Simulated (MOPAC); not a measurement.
# CH4AlFOS (SMILES C[O][Al]([F])[SH]): PM7

Aim: the adiabatic ionisation energy of CH4AlFOS at PM7, from 2 runs. 

The results are computed with MOPAC 23.2.5.

## (1) The system as given

The species is CH4AlFOS (9 atoms), typed as a singlet with charge 0. SMILES: `C[O][Al]([F])[SH]`. The start is not the relaxed shape. The run starts from this shape.

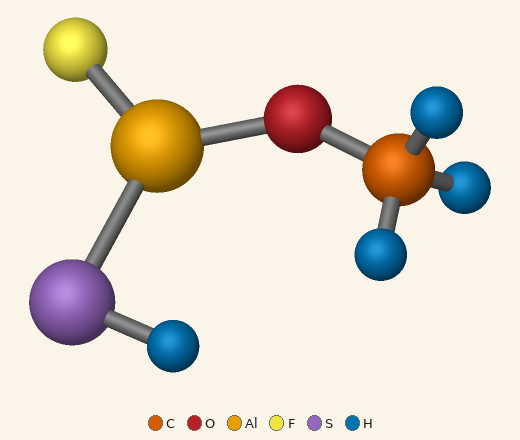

The structure, seen from a chosen angle (carbon orange, oxygen red, aluminium amber, fluorine yellow, sulfur purple, hydrogen blue).

## (2) A geometry optimisation at PM7

File input.mop:

```
PM7 CYCLES=300 DISP GNORM=0.05 GRADIENTS EF PRECISE THREADS=1 AUX(PRECISION=6)

C[O][Al]([F])[SH]
C     -0.372956 +1    -1.417416 +1     0.114364 +1
O      0.390012 +1    -0.516660 +1    -0.648625 +1
Al     0.773376 +1     1.085274 +1    -0.696619 +1
F      1.769381 +1     1.625004 +1    -1.896965 +1
S      0.031411 +1     2.551402 +1     0.712181 +1
H     -0.874279 +1    -0.932323 +1     0.984155 +1
H      0.256385 +1    -2.201243 +1     0.512603 +1
H     -1.170744 +1    -1.878951 +1    -0.491848 +1
H     -0.694041 +1     1.630729 +1     1.375269 +1
```

Run with:

```console
$ mopac input.mop
```

input.out:

```text
MOPAC v23.2.5
PM7 CALCULATION RESULTS

 *  PM7        - The PM7 Hamiltonian to be used
 *  PRECISE    - TIGHTER CRITERIA TO BE USED
 *  EF         - USE EF ROUTINE FOR MINIMUM SEARCH
 *  THREADS=1  - MULTI-THREADING NOT USED
 *  CYCLES=    - DO A MAXIMUM OF 300 STEPS
 *  GNORM      - EXIT WHEN GRADIENT NORM DROPS BELOW 0.050
 *  AUX        - OUTPUT AUXILIARY INFORMATION
 *  GRADIENTS  - ALL GRADIENTS TO BE PRINTED
 *  DISP       - PRINT DISPERSION AND HYDROGEN BOND ENERGIES
PM7 CYCLES=300 DISP GNORM=0.05 GRADIENTS EF PRECISE THREADS=1 AUX(PRECISION=6)

 C[O][Al]([F])[SH]
   ATOM   CHEMICAL          X               Y               Z
  NUMBER   SYMBOL      (ANGSTROMS)     (ANGSTROMS)     (ANGSTROMS)

     1       C         -0.37295600  *  -1.41741600  *   0.11436400  *
     2       O          0.39001200  *  -0.51666000  *  -0.64862500  *
     3      Al          0.77337600  *   1.08527400  *  -0.69661900  *
[... 5 lines of this table left out ...]
     9       H         -0.69404100  *   1.63072900  *   1.37526900  *

          CARTESIAN COORDINATES

    NO.       ATOM           X           Y           Z

[... 68 lines left out ...]
          FINAL HEAT OF FORMATION =       -193.10882 KCAL/MOL =    -807.96729 KJ/MOL
[... 1 line left out ...]
          TOTAL ENERGY            =     -27313.21930 KCAL/MOL = ELECTRONIC ENERGY + CORE-CORE REPULSION
[... 2 lines left out ...]
          DISPERSION ENERGY       =         -0.49321 KCAL/MOL
                              SUM =       -193.10882 KCAL/MOL = FINAL HEAT OF FORMATION
[... 1 line left out ...]
          TOTAL ENERGY            =      -1184.41329 EV
          ELECTRONIC ENERGY       =      -3103.57612 EV
[... 8 lines left out ...]
          MOLECULAR WEIGHT        =        110.0819         POINT GROUP:  C1
[... 13 lines left out ...]
       FINAL  POINT  AND  DERIVATIVES
[... 49 lines left out ...]
      MOLECULAR POINT GROUP   :   C1

                  EIGENVALUES
 -39.91118 -30.50523 -27.01910 -24.94817 -17.50391 -17.23174 -16.74380 -15.82100
 -15.36019 -15.31298 -13.63757 -12.54080 -11.88620 -10.41359  -9.91853  -0.33014
   0.07118   0.14698   0.31552   0.34486   1.34877   1.73415   2.05417   2.85128
   3.59226   3.99778   5.01111   5.01967   5.48218  16.69942  17.40757  17.58804
  19.81384  20.76213

              NET ATOMIC CHARGES AND DIPOLE CONTRIBUTIONS

  ATOM NO.   TYPE          CHARGE      No. of ELECS.   s-Pop       p-Pop       d-Pop
    1          C          -0.036626        4.0366     1.08042     2.95620
    2          O          -0.507594        6.5076     1.60825     4.89934
    3         Al           0.724676        2.2753     0.15796     1.16579     0.95158
[... 5 lines of this table left out ...]
    9          H           0.176650        0.8233     0.82335
 DIPOLE           X         Y         Z       TOTAL
 POINT-CHG.    -2.186    -4.557     1.376     5.238
 HYBRID         0.258     0.601    -0.186     0.680
 SUM           -1.927    -3.956     1.189     4.558

          ATOMIC ORBITAL ELECTRON POPULATIONS

     Atom    s        px        py        pz      x^2-y^2     xz        z^2       yz        xy
    1  C   1.08042   1.08899   0.75102   1.11619
    2  O   1.60825   1.73062   1.40200   1.76673
    3 Al   0.15796   0.33856   0.45728   0.36995   0.20249   0.16909   0.17256   0.22529   0.18215
    4  F   1.89128   1.81316   1.85159   1.79766
    5  S   1.87838   1.52241   1.19824   1.67566   0.01832   0.00258   0.01589   0.02645   0.04017
    6  H   0.87896
    7  H   0.87253
    8  H   0.87384
    9  H   0.82335

 *                    *
 * JOB ENDED NORMALLY *
 *                    *

 TOTAL JOB TIME:             0.20 SECONDS

 == MOPAC DONE ==
```

Run time: 0.22 s. Hardware: 1 thread of Arm Neoverse V1, shared host.

Step by step:

```
step  energy from the first frame kept (eV)  largest force (eV/Å)
   0                                 0.0000                3.7049
   2                                -0.2516                1.5129
   4                                -0.3276                0.8766
   6                                -0.4116                0.4773
   8                                -0.5257                0.9297
  10                                -0.6272                0.7061
  12                                -0.6987                0.4587
  14                                -0.7236                0.2148
  16                                -0.7459                0.3655
  18                                -0.7789                0.2398
  20                                -0.8011                0.2021
  22                                -0.8080                0.1237
  24                                -0.8100                0.0667
  26                                -0.8115                0.0518
  28                                -0.8121                0.0357
  30                                -0.8125                0.0300
  32                                -0.8128                0.0250
  34                                -0.8129                0.0064
  36                                -0.8129                0.0048
  38                                -0.8129                0.0004
```

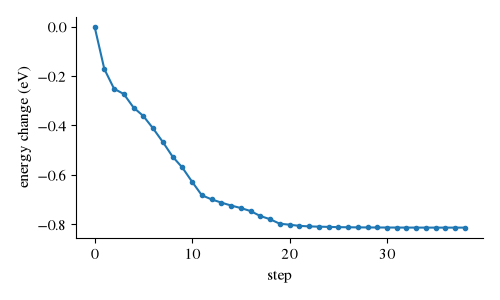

Energy along the run.

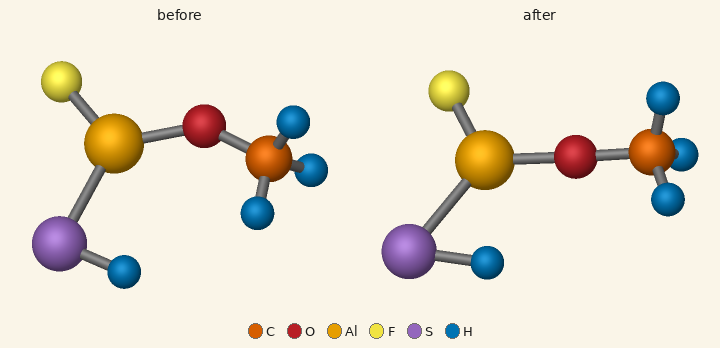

Before and after, at one scale.

After the run. Bond lengths: C1–O2 1.384 Å, O2–Al3 1.653 Å, Al3–F4 1.608 Å, Al3–S5 2.203 Å, C1–H6 1.100 Å, C1–H7 1.100 Å, C1–H8 1.100 Å, S5–H9 1.420 Å. Some angles: C1–O2–Al3 178.5°, O2–Al3–F4 117.4°, O2–Al3–S5 125.3°, F4–Al3–S5 117.4°, O2–C1–H6 108.2°, O2–C1–H7 108.1°, O2–C1–H8 108.1°, Al3–S5–H9 62.4°, H6–C1–H7 110.9°, H6–C1–H8 110.9°.

## (3) The doublet cation: a geometry optimisation at PM7

File input.mop:

```
CYCLES=300 CHARGE=1 DOUBLET DISP GNORM=0.05 PM7 AUX(PRECISION=6) THREADS=1
CH4AlFOS

C -0.284486 1 -1.685002 1 -0.071710 1
O 0.144558 1 -0.385895 1 -0.279874 1
Al 0.682534 1 1.151813 1 -0.562303 1
F 1.651350 1 1.375224 1 -1.825789 1
S 0.183218 1 2.918228 1 0.656198 1
H -0.844991 1 -1.713663 1 0.874128 1
H 0.602909 1 -2.333816 1 -0.021101 1
H -0.926539 1 -1.972823 1 -0.917543 1
H -0.515244 1 1.712548 1 0.929629 1
```

Run with:

```console
$ mopac input.mop
```

input.out, shortened:

```text
MOPAC v23.2.5
PM7 CALCULATION RESULTS
[...]
 *  GNORM      - EXIT WHEN GRADIENT NORM DROPS BELOW 0.050
[...]
          CARTESIAN COORDINATES
    NO.       ATOM           X           Y           Z
     1         C         -0.2845     -1.6850     -0.0717
     2         O          0.1446     -0.3859     -0.2799
     3        Al          0.6825      1.1518     -0.5623
[... 5 lines of this table left out ...]
     9         H         -0.5152      1.7125      0.9296
           Empirical Formula: C H4 O Al F S  =     9 atoms
[... 90 lines left out ...]
          FINAL HEAT OF FORMATION =         13.33526 KCAL/MOL =      55.79471 KJ/MOL
[... 1 line left out ...]
          TOTAL ENERGY            =     -27106.78410 KCAL/MOL = ELECTRONIC ENERGY + CORE-CORE REPULSION
[...]
                              SUM =         13.33526 KCAL/MOL = FINAL HEAT OF FORMATION
[... 1 line left out ...]
          TOTAL ENERGY            =      -1175.46141 EV
          ELECTRONIC ENERGY       =      -3078.41332 EV
[... 10 lines left out ...]
          MOLECULAR WEIGHT        =        110.0819         POINT GROUP:  C1
[... 48 lines left out ...]
              NET ATOMIC CHARGES AND DIPOLE CONTRIBUTIONS
  ATOM NO.   TYPE          CHARGE      No. of ELECS.   s-Pop       p-Pop       d-Pop
    1          C          -0.056179        4.0562     1.09650     2.95968
    2          O          -0.423198        6.4232     1.60782     4.81537
    3         Al           0.752487        2.2475     0.15693     1.12065     0.96994
[... 5 lines of this table left out ...]
    9          H           0.130352        0.8696     0.86965
 DIPOLE           X         Y         Z       TOTAL
 POINT-CHG.    -2.611     0.176     3.521     4.387
 HYBRID         0.635     0.551    -0.566     1.014
 SUM           -1.976     0.727     2.955     3.628
[...]
                    (S**2)  =    0.761032
[...]
 * JOB ENDED NORMALLY *
[...]
```

It took 0.42 s on 1 thread of Arm Neoverse V1, shared host.

The path in brief:

| step | energy from the first frame kept (eV) | largest force (eV/Å) |
| --- | --- | --- |
| 0 | 0.0000 | 5.0778 |
| 3 | -0.3538 | 1.0636 |
| 6 | -0.3958 | 0.6581 |
| 9 | -0.4236 | 0.2171 |
| 12 | -0.4493 | 0.2194 |
| 15 | -0.4855 | 0.6561 |
| 18 | -0.5073 | 0.1056 |
| 21 | -0.5128 | 0.0806 |
| 24 | -0.5184 | 0.1373 |
| 27 | -0.5363 | 0.2132 |
| 30 | -0.5733 | 0.3069 |
| 33 | -0.6052 | 0.2117 |
| 36 | -0.6751 | 0.8483 |
| 39 | -0.7073 | 0.2259 |
| 42 | -0.7303 | 0.1999 |
| 45 | -0.7321 | 0.0370 |
| 48 | -0.7325 | 0.0608 |
| 51 | -0.7333 | 0.0331 |
| 54 | -0.7334 | 0.0062 |
| 57 | -0.7334 | 0.0068 |
| 60 | -0.7334 | 0.0036 |
| 63 | -0.7334 | 0.0018 |
| 65 | -0.7334 | 0.0015 |

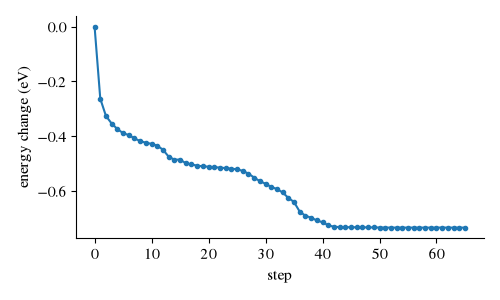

Energy along the run.

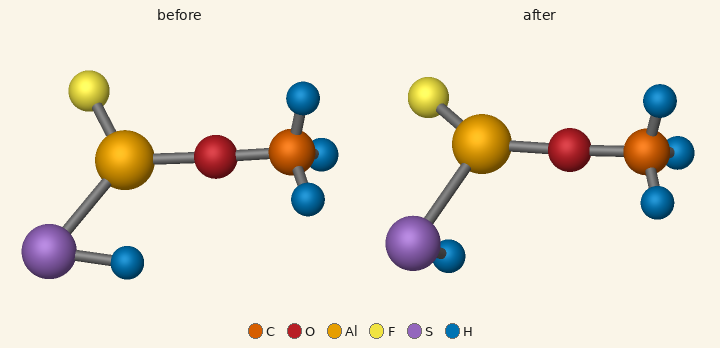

Before and after, at one scale.

After the run. Bond lengths: C1–O2 1.408 Å, O2–Al3 1.621 Å, Al3–F4 1.574 Å, Al3–S5 2.334 Å, C1–H6 1.100 Å, C1–H7 1.102 Å, C1–H8 1.102 Å, S5–H9 1.397 Å. Some angles: C1–O2–Al3 177.2°, O2–Al3–F4 140.0°, O2–Al3–S5 111.6°, F4–Al3–S5 107.9°, O2–C1–H6 107.8°, O2–C1–H7 107.6°, O2–C1–H8 107.5°, Al3–S5–H9 63.4°, H6–C1–H7 111.3°, H6–C1–H8 111.4°.

## (4) Results

Level: PM7.

| quantity | value |
| --- | --- |
| run 1, PM7: total energy at the end | -43.52639 Eh |
| run 1, PM7: dipole moment | 4.56 D |
| run 1, PM7: HOMO energy | -9.92 eV |
| run 1, PM7: LUMO energy | -0.33 eV |
| run 1, PM7: HOMO–LUMO gap | 9.59 eV |
| run 1, PM7: dispersion energy | -2.06 kJ/mol |
| run 1, PM7: heat of formation | -193.1 kcal/mol |
| doublet cation: total energy at the end | -43.19741 Eh |
| doublet cation: HOMO energy (highest over α and β) | -15.41 eV |
| doublet cation: LUMO energy (lowest over α and β) | -8.37 eV |
| doublet cation: dispersion energy | -2.03 kJ/mol |
| doublet cation: heat of formation | 13.3 kcal/mol |
| doublet cation: ⟨S²⟩ | 0.761 |
| adiabatic ionisation energy (to the doublet cation, no zero-point term) | 8.952 eV |

**Reading.** The adiabatic ionisation energy (to the doublet cation, no zero-point term) is 8.95 eV (864 kJ/mol). The optimisation (run 1, PM7) took 38 steps and changed the energy by -0.813 eV. The optimisation (doublet cation) took 65 steps and changed the energy by -0.733 eV.
